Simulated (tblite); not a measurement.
**IPEA1-xTB (ALPB woctanol) run of [CuH2Br2O2]2− (SMILES [OH][Cu-2]([OH])([Br])[Br])**

Aim: the vertical doublet–quartet gap of [CuH2Br2O2]2− at IPEA1-xTB (ALPB woctanol), from 2 runs. The job is set up through an ASE script.

The results are computed with tblite 0.8.0.

5 further runs of the same task are left out: 1 that didn't finish, 4 set aside as unsound or not needed.

### 1 Starting point

The species is [CuH2Br2O2]2− (7 atoms), meant as a doublet with charge -2. As SMILES, `[OH][Cu-2]([OH])([Br])[Br]`. Geometry: a GFN1-xTB relaxation, a rough one for these elements and not checked as a minimum. This is one conformer, not always the lowest.

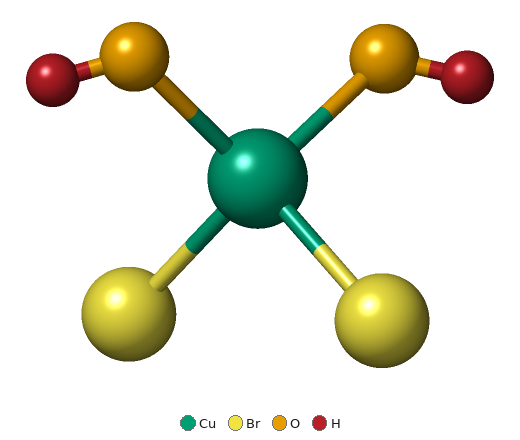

Viewed from a chosen angle; copper teal, bromine yellow, oxygen amber, hydrogen red.

### 2 A single-point energy at IPEA1-xTB (ALPB woctanol)

job.py reads:

```python
import json
import numpy as np
from ase.io.zmatrix import parse_zmatrix
from tblite.ase import TBLite
from ase.units import Debye

atoms = parse_zmatrix("""
Cu
Br 1 2.428786
O 1 2.174166 2 123.94447
H 3 0.953461 1 117.57725 2 -96.44196
Br 1 2.427466 3 103.90463 4 16.24162
O 1 2.172641 3 102.84471 4 146.59546
H 6 0.954126 1 117.75706 3 135.60076
""")
start = atoms.get_positions()

atoms.calc = TBLite(
    method="IPEA1-xTB",
    charge=-2,
    multiplicity=2,
    spin_polarization=1.0,
    solvation=("alpb", "woctanol"),
)
print(f"E: {atoms.get_potential_energy():.6f} eV")
print(f"Dipole: {np.linalg.norm(atoms.get_dipole_moment()) / Debye:.4f} D")
print("Charges:", np.round(atoms.get_charges(), 4))
json.dump(dict(energy=atoms.get_potential_energy(), forces=atoms.get_forces().tolist(), dipole=atoms.get_dipole_moment().tolist(), charges=atoms.get_charges().tolist(),
               symbols=atoms.get_chemical_symbols(), start=start.tolist(), final=atoms.positions.tolist()), open("results.json", "w"))
```

Command:

```console
python job.py
```

What it wrote:

```text
------------------------------------------------------------
  cycle        total energy    energy error   density error
------------------------------------------------------------
      1     -23.29659609801  -2.3341222E+01   4.5186857E-01
      2     -23.38173122948  -8.5135131E-02   2.5346627E-01
      3     -23.36953945374   1.2191776E-02   2.0818724E-01
      4     -23.49712173935  -1.2758229E-01   4.3215453E-02
      5     -23.50292666161  -5.8049223E-03   2.3802795E-02
      6     -23.50305744137  -1.3077977E-04   1.9940748E-02
      7     -23.50305692195   5.1942266E-07   6.7921256E-03
      8     -23.50330055109  -2.4362914E-04   2.4699069E-03
      9     -23.50331418033  -1.3629233E-05   1.0297168E-03
     10     -23.50331533858  -1.1582497E-06   6.1514594E-04
     11     -23.50331663614  -1.2975677E-06   1.4504369E-04
     12     -23.50331672613  -8.9985335E-08   7.8971493E-05
     13     -23.50331674670  -2.0566407E-08   9.2125760E-06
------------------------------------------------------------

 total:                                   0.008 sec
E: -639.557825 eV
Dipole: 2.2428 D
Charges: [-0.5746 -0.2408 -0.5649  0.093  -0.2404 -0.5651  0.0927]
```

Run time: 0.52 s. Hardware: 1 thread of Arm Neoverse V2, shared host.

### 3 The quartet at the same level

xtb_job.py reads:

```python
import json
import numpy as np
from ase.io.zmatrix import parse_zmatrix
from tblite.ase import TBLite
from ase.units import kcal, mol as mol_
from ase.units import Debye

atoms = parse_zmatrix("""
Cu
Br 1 2.428786
O 1 2.174166 2 123.94447
H 3 0.953461 1 117.57725 2 -96.44196
Br 1 2.427466 3 103.90463 4 16.24162
O 1 2.172641 3 102.84471 4 146.59546
H 6 0.954126 1 117.75706 3 135.60076
""")
start = atoms.get_positions()

atoms.calc = TBLite(
    method="IPEA1-xTB",
    charge=-2,
    multiplicity=4,
    spin_polarization=1.0,
    solvation=("alpb", "woctanol"),
)
print(f"E: {atoms.get_potential_energy() / (kcal / mol_):.6f} kcal/mol")
print(f"Dipole: {np.linalg.norm(atoms.get_dipole_moment()) / Debye:.4f} D")
for a, q in zip(atoms, atoms.get_charges()):
    print(f"{a.symbol}{a.index + 1} {q:+.4f}")
json.dump(dict(energy=atoms.get_potential_energy(), forces=atoms.get_forces().tolist(), dipole=atoms.get_dipole_moment().tolist(), charges=atoms.get_charges().tolist(),
               symbols=atoms.get_chemical_symbols(), start=start.tolist(), final=atoms.positions.tolist()), open("results.json", "w"))
```

Command:

```console
python xtb_job.py
```

What it wrote:

```text
------------------------------------------------------------
  cycle        total energy    energy error   density error
------------------------------------------------------------
      1     -22.68168564704  -2.2726311E+01   5.0636075E-01
      2     -21.93314887700   7.4853677E-01   4.3563171E-01
      3     -22.69786116986  -7.6471229E-01   3.6221347E-01
      4     -22.32720796605   3.7065320E-01   4.6258295E-01
      5     -23.26560248305  -9.3839452E-01   2.1051734E-01
      6     -23.27295124449  -7.3487614E-03   2.0377075E-01
      7     -23.26765482153   5.2964230E-03   2.0560935E-01
      8     -23.29104932109  -2.3394500E-02   1.1652703E-01
      9     -23.32189040451  -3.0841083E-02   7.8888308E-02
     10     -23.32313090722  -1.2405027E-03   7.8938626E-02
     11     -23.28165278638   4.1478121E-02   1.3492518E-01
     12     -23.33843975513  -5.6786969E-02   3.7843797E-02
     13     -23.34374136356  -5.3016084E-03   1.7793955E-02
     14     -23.34436431022  -6.2294666E-04   7.8687918E-03
     15     -23.34453243699  -1.6812677E-04   4.2836592E-03
     16     -23.34459081785  -5.8380856E-05   9.4409655E-04
     17     -23.34459253084  -1.7129944E-06   5.6786169E-04
     18     -23.34459325791  -7.2706561E-07   3.3733972E-04
     19     -23.34459331205  -5.4146806E-08   3.1838534E-04
     20     -23.34459341076  -9.8709346E-08   2.8426397E-04
     21     -23.34459361006  -1.9929580E-07   1.9424752E-04
     22     -23.34459377922  -1.6916675E-07   4.3422636E-05
     23     -23.34459378270  -3.4775383E-09   2.9495735E-05
     24     -23.34459378629  -3.5928345E-09   5.9494561E-06
------------------------------------------------------------

 total:                                   0.013 sec
E: -14648.953765 kcal/mol
Dipole: 4.3256 D
Cu1 -0.4045
Br2 -0.2237
O3 -0.5099
H4 -0.0623
Br5 -0.2248
O6 -0.5113
H7 -0.0636
```

It took 0.5 s on 1 thread of Arm Neoverse V2, shared host.

### 4 Outcome

At IPEA1-xTB (ALPB woctanol):

| quantity | value |
| --- | --- |
| doublet: total energy | -23.50332 Eh |
| doublet: largest force on an atom | 1.139 eV/Å |
| quartet: total energy | -23.34459 Eh |
| quartet: largest force on an atom | 1.846 eV/Å |
| vertical energy of the quartet above the doublet | 4.319 eV |

What this shows: At this shape the quartet lies 4.32 eV (100 kcal/mol) above the doublet. For an anion a state so high probably lies above electron detachment. The largest force (doublet) is 1.14 eV/Å: the shape isn't a stationary point for this species at this level.
